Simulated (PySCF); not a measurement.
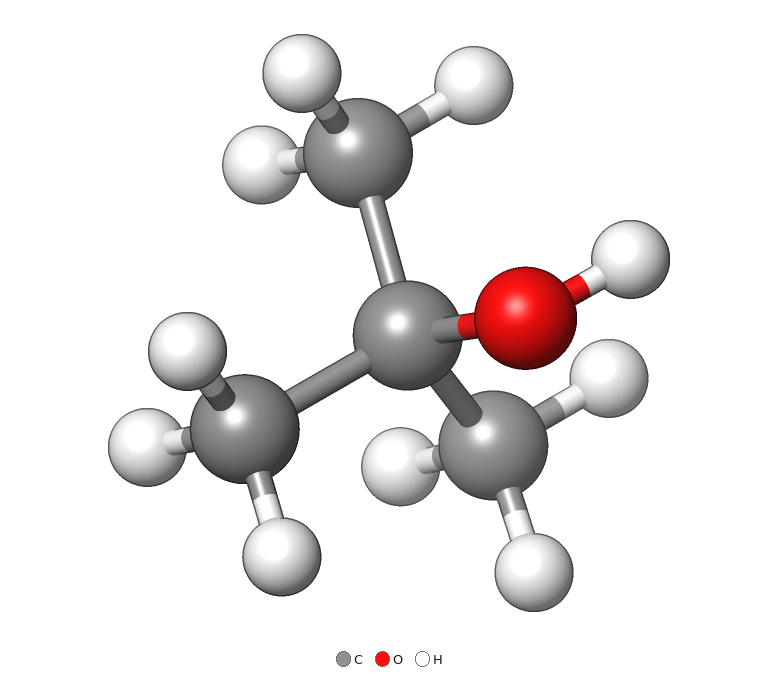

Ball-and-stick drawing of a structure.

The geometry was computed by an optimisation with GFN2-xTB. No frequency run is at hand to confirm it as a minimum.

Give the formula.

C₄H₁₀O, 15 atoms: 4 carbon, 10 hydrogen and 1 oxygen.

Give a SMILES string for it.

CC(C)(C)O

The parts below concern this one geometry. Atoms keep their numbers from picture to picture.

## Shape

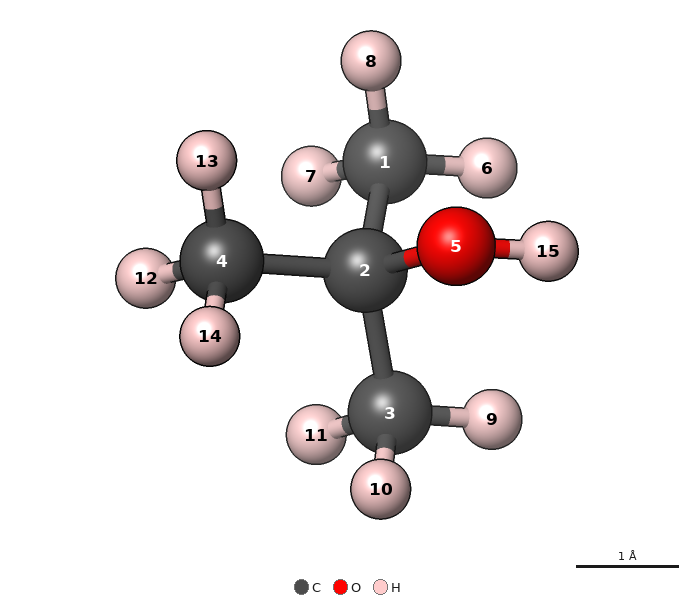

Numbered structure. No frequency run is at hand to confirm it as a minimum.

What are the angles C1–C2–C3, C1–C2–C4, C1–C2–O5, C4–C2–O5, C2–C1–H6, C2–C1–H8, C2–C1–H7, C2–C4–H12, C2–C4–H13, C2–O5–H15?

```tsv
angle	degrees
C1–C2–C3	110.0
C1–C2–C4	110.3
C1–C2–O5	110.0
C4–C2–O5	106.0
C2–C1–H6	110.6
C2–C1–H8	109.9
C2–C1–H7	110.4
C2–C4–H12	110.5
C2–C4–H13	109.6
C2–O5–H15	108.6
```

## NMR shielding

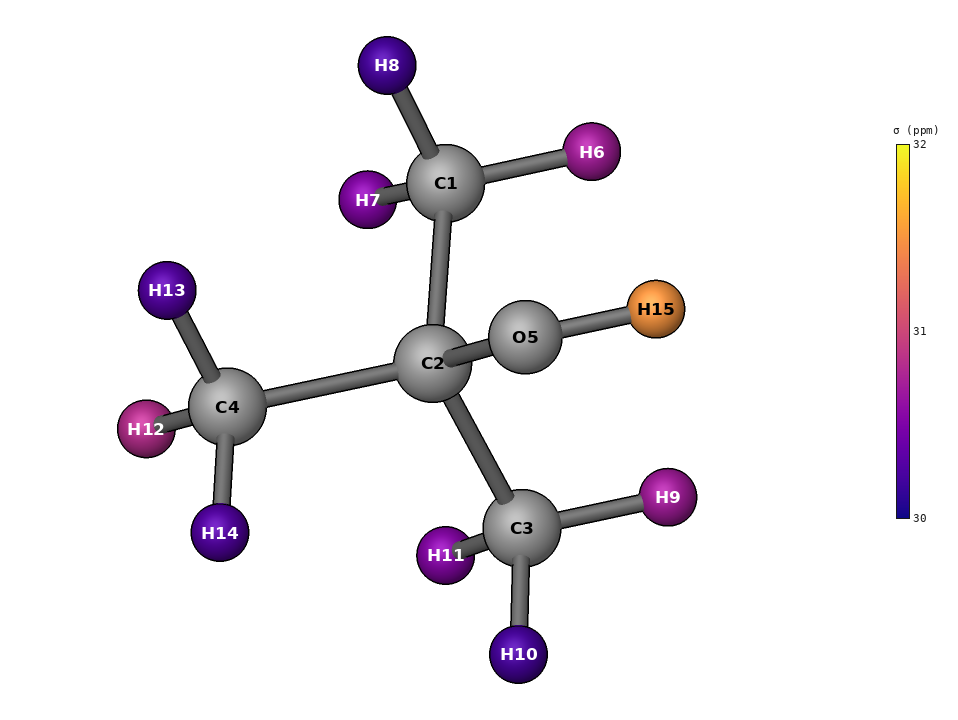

Atoms are coloured by their isotropic NMR shieldings (H only, the others grey). No frequency run is at hand to confirm it as a minimum. Level of theory: GIAO PBE0/pcSseg-1 NMR shielding, non-relativistic, gas phase (PySCF 2.14.0).

List the isotropic NMR shieldings of the H atoms.

```csv
atom,σ (ppm)
H6,30.71
H7,30.54
H8,30.23
H9,30.71
H10,30.23
H11,30.54
H12,30.83
H13,30.29
H14,30.29
H15,31.51
```

## Bond orders

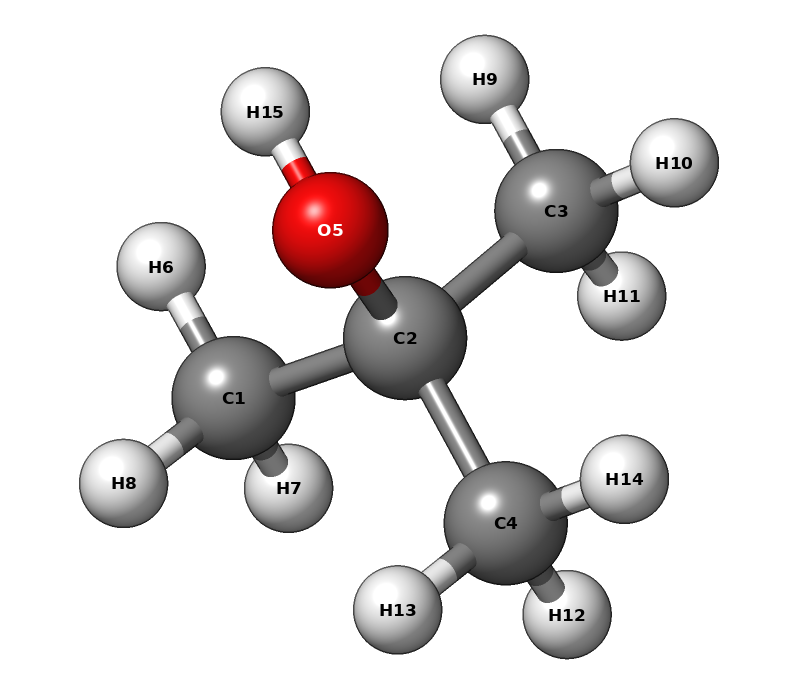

Every bond is drawn as one stick. No frequency run is at hand to confirm it as a minimum. Computed with PBE0/pcSseg-1 (PySCF 2.14.0).

List the Mayer bond orders of C1–C2, C2–C4, C2–O5, C1–H6, C1–H8, C1–H7, C4–H12, C4–H13, O5–H15 (one bond of each equivalent set).

```csv
bond,Mayer order,length (Å)
C1–C2,1.01,1.533
C2–C4,1.00,1.528
C2–O5,0.93,1.420
C1–H6,0.96,1.089
C1–H8,0.96,1.087
C1–H7,0.96,1.086
C4–H12,0.96,1.086
C4–H13,0.96,1.086
O5–H15,0.95,0.963
```

## Electronic properties

No frequency run is at hand to confirm it as a minimum. Level of theory: B3LYP/pcJ-1, gas phase (PySCF 2.14.0).

Predict the main results.

- dipole moment: 1.54 D
- HOMO energy (Kohn–Sham orbital): −7.39 eV
- LUMO energy (Kohn–Sham orbital): 0.82 eV
- HOMO–LUMO gap: 8.21 eV

## Charges

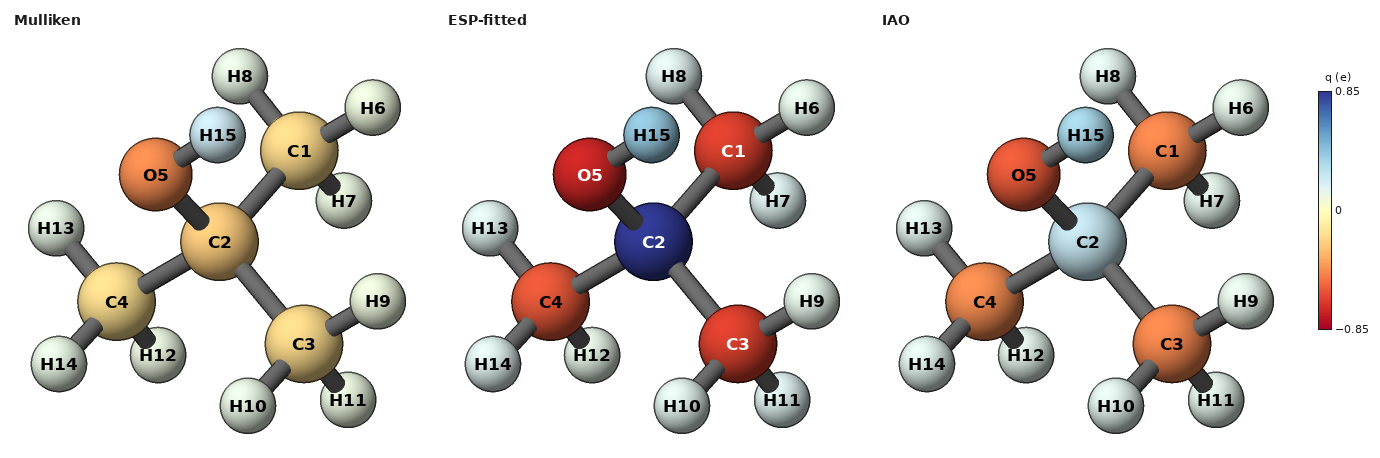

Atomic charges of one calculation by 3 schemes, on one colour scale. No frequency run is at hand to confirm it as a minimum. Level of theory: PBE0/pcSseg-1 (PySCF 2.14.0).

Which scheme gives the most polar picture (largest mean size of the charges)?

The ESP-fitted charges are the largest in size here, and the Mulliken charges the smallest.

On which atom do the schemes disagree most?

On C2 (from −0.23 to 0.83 e).

List the charges (e), one line for each set of equivalent atoms.

```
    atom  Mulliken  ESP-fitted    IAO
  C1, C3     −0.18       −0.63  −0.44
      C2     −0.23        0.83   0.25
      C4     −0.17       −0.56  −0.42
      O5     −0.42       −0.71  −0.56
  H6, H9      0.10        0.13   0.13
 H7, H11      0.10        0.15   0.14
 H8, H10      0.12        0.15   0.14
     H12      0.10        0.12   0.14
H13, H14      0.12        0.15   0.15
     H15      0.22        0.40   0.34
```

Mulliken values depend strongly on the basis set and can even reverse the polarity of a bond.

Wall time of the runs with 15 atoms in the input: PBE0/pcSseg-1 NMR shielding, 21 s; B3LYP/pcJ-1 indirect spin-spin coupling, 49 s. They ran on one thread (processor not recorded). This isn't a like-for-like benchmark.
